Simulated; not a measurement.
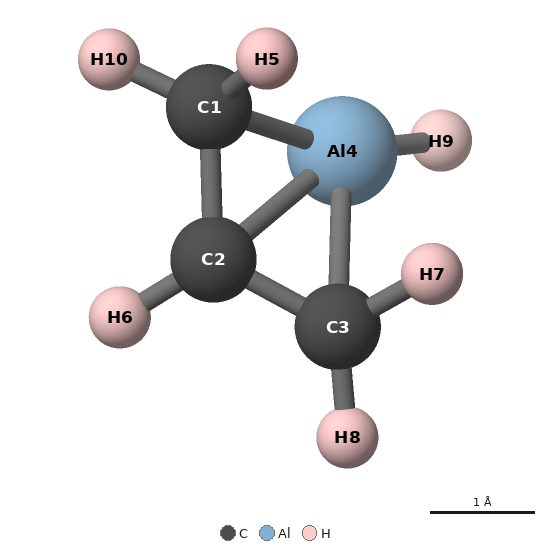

The atoms are numbered. Charge +1, singlet. The computed structure is the end point of a PBE0-D4/def2-TZVP optimisation. No frequency run is at hand to confirm it as a minimum.

Estimate the angles C1–C2–C3, C1–C2–H6, C1–Al4–C3, C2–C1–H10, C2–C3–Al4, C2–C3–H8, C2–Al4–C3, Al4–C1–H5, Al4–C1–H10, Al4–C2–H6, Al4–C3–H7, Al4–C3–H8.

| angle | degrees |
| --- | --- |
| C1–C2–C3 | 120.1 |
| C1–C2–H6 | 119.3 |
| C1–Al4–C3 | 73.3 |
| C2–C1–H10 | 117.0 |
| C2–C3–Al4 | 70.5 |
| C2–C3–H8 | 123.5 |
| C2–Al4–C3 | 36.9 |
| Al4–C1–H5 | 106.8 |
| Al4–C1–H10 | 126.2 |
| Al4–C2–H6 | 126.9 |
| Al4–C3–H7 | 79.8 |
| Al4–C3–H8 | 134.6 |

Timing: the PBE0-D4/def2-TZVP run behind this (10 atoms in its input) took 30 s of wall time on 2 threads of Intel Xeon at 2.3 GHz. The host was shared with other jobs. The program was a development build.
